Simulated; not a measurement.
C3H8ClPPt (charge +1, doublet)

Input file:

```
crystal:
  periodic: [false, false, false]
  atoms:
    - {symbol: Pt, position_ang: [0.563238, 0.304354, -0.571288]}
    - {symbol: C, position_ang: [1.730664, 0.166550, 1.435437]}
    - {symbol: C, position_ang: [0.488423, -0.500136, 1.510567]}
    - {symbol: C, position_ang: [-0.697624, 0.230606, 1.252338]}
    - {symbol: H, position_ang: [1.800365, 1.245491, 1.619417]}
    - {symbol: H, position_ang: [2.665388, -0.400555, 1.427496]}
    - {symbol: H, position_ang: [0.462399, -1.593257, 1.570729]}
    - {symbol: H, position_ang: [-0.763065, 1.293075, 1.514077]}
    - {symbol: H, position_ang: [-1.649244, -0.306394, 1.217541]}
    - {symbol: Cl, position_ang: [1.833191, 0.943768, -2.352449]}
    - {symbol: P, position_ang: [-1.256708, -0.236024, -1.897385]}
    - {symbol: H, position_ang: [-0.922761, -0.719505, -3.180367]}
    - {symbol: H, position_ang: [-2.158633, 0.818266, -2.167175]}
    - {symbol: H, position_ang: [-2.095640, -1.246250, -1.378927]}
basis:
  gaussian: {orbitals: def2-TZVP, initial_orbitals: start.molden}
total_charge: 1
magnetization: {spin_polarized: true, initial_magnetization: 1}
hamiltonian: {xc: pbe0, dispersion: d4}
scf: {omitted_lower_state_checks: [starts]}
output: {orbitals: {seedname: orbitals}}
```

Launched as:

```sh
dft run in.yaml --threads 4 --pin off --events-out ev --progress --plain --max-ram 8704MiB
```

Geometry: B3LYP-D4/def2-SVP; core potentials replace the inner electrons of Pt.

The calculation used UKS PBE0-D4/def2-TZVP.

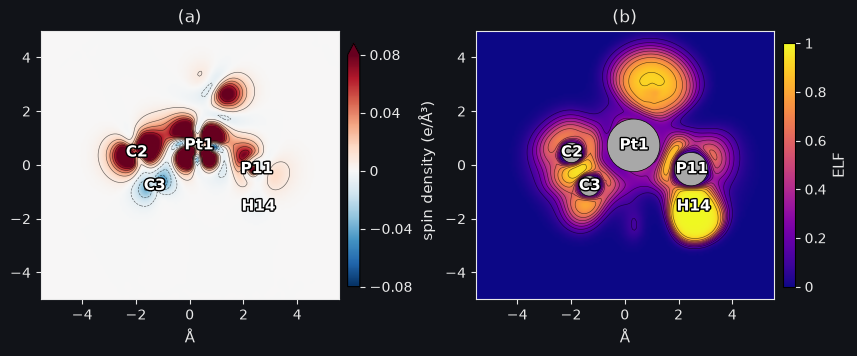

Figure 1. (a) spin density; (b) ELF on the plane of atoms C2, Pt1 and P11. Grey discs cover the atomic cores in the ELF map.

Q: Read the bonding off the picture.

A:
- The plane passes through Pt, C, P and H nuclei.
- C–C (1.41 Å): the ELF peaks at about 0.95 between the atoms: localised, covalent bonding.
- C–Pt (2.23 Å): the ELF peaks at about 0.60 in the valence shell of C, 0.7 Å from its nucleus, and is about 0.20 at the midpoint.
- P–Pt (2.32 Å): the ELF peaks at about 0.85 between the atoms.
- C–Pt (2.33 Å): the ELF peaks at about 0.70 in the valence shell of C, 0.7 Å from its nucleus, and is about 0.30 at the midpoint.
- P–H (1.41 Å): the ELF climbs to about 1 towards the hydrogen, as it does in any bond to H.
- The unpaired spin (1 electron) lies mostly on Pt1 (about 0.4), Cl10 (about 0.3), C2 (about 0.2) and P11 (about 0.1), in electrons by Hirshfeld's partition.

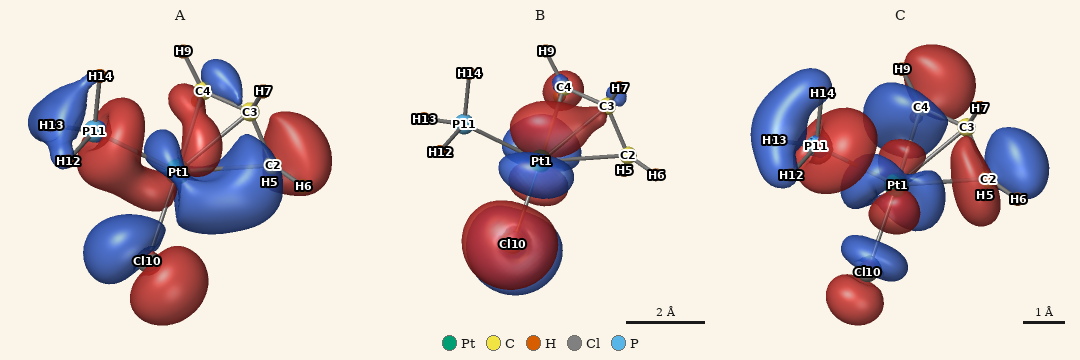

Figure 2. Three frontier orbitals at ±0.08 Å⁻³ᐟ² (blue and red are the two phases), in no order.

Q: Order the three orbitals by energy and name them. All are α orbitals.

A: B is the HOMO−1 (α) (−12.19 eV). Its weight (Hirshfeld) is mainly on Cl10 (about 55 %) and Pt1 (about 35 %). A is the HOMO (α) (−11.87 eV). Its weight (Hirshfeld) is mainly on Pt1 (about 30 %), Cl10 (about 25 %), C2 (about 20 %) and P11 (about 10 %). C is the LUMO (α) (−6.57 eV). Its weight (Hirshfeld) is mainly on Pt1 (about 35 %), C4 (about 15 %), P11 (about 15 %), C2 (about 10 %) and Cl10 (about 5 %).

Q: What is the gap between the highest occupied and lowest empty α orbitals?

A: 5.30 eV between the orbital energies.

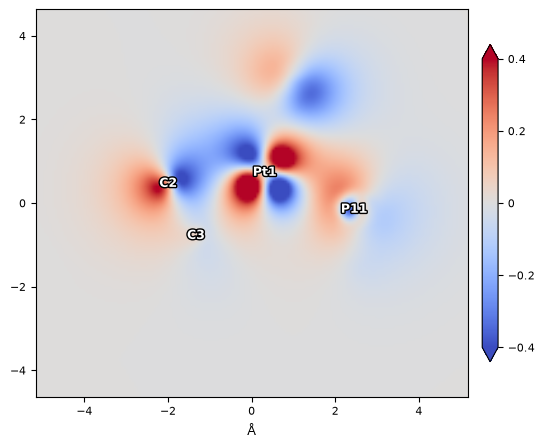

Figure 3. One frontier orbital on the plane of atoms C3, Pt1 and P11 (values in Å⁻³ᐟ²; the overall sign is arbitrary).

Q: Which orbital is it: HOMO (β) or LUMO (β)?

A: The LUMO (β), at −9.26 eV. By Hirshfeld shares it lies mainly on Pt1 (about 35 %), Cl10 (about 30 %), C2 (about 15 %) and P11 (about 10 %).

The PBE0-D4/def2-TZVP single point behind this (14 atoms in its input) took 26 s of wall time on 4 threads of Arm Neoverse N1. The host was shared with other jobs. The program was a development build.
